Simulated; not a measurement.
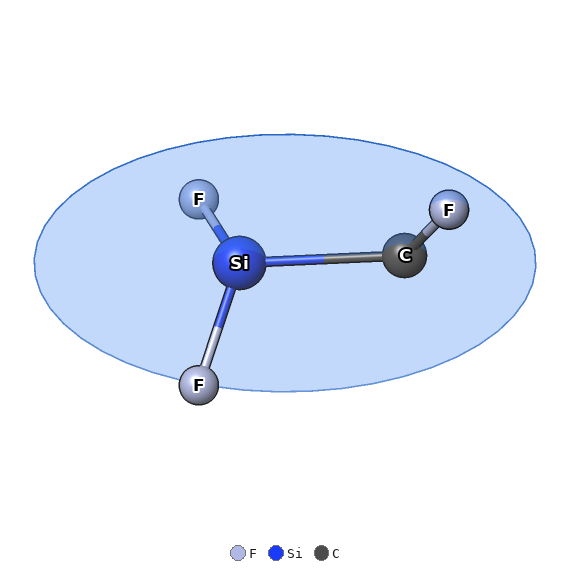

All proper rotation axes (lines) and mirror planes (discs) of the structure are drawn in. Atoms fade into the background with distance from the viewer. The species has charge +1 and is a spin singlet. The geometry was computed by an optimisation with PBE-D4/def2-SVP. No frequency run is at hand to confirm it as a minimum.

Q: Name the symmetry elements and the point group.

A: It has 1 mirror plane. Point group Cs. The group has 2 operations. The geometry is achiral, and symmetry allows a dipole moment.

Cost: the calculation behind this (5 atoms in its input) took 11 s (wall time) on 2 threads of Intel Xeon Platinum 8259CL. The host was shared, so the time is rough. The program was a development build.
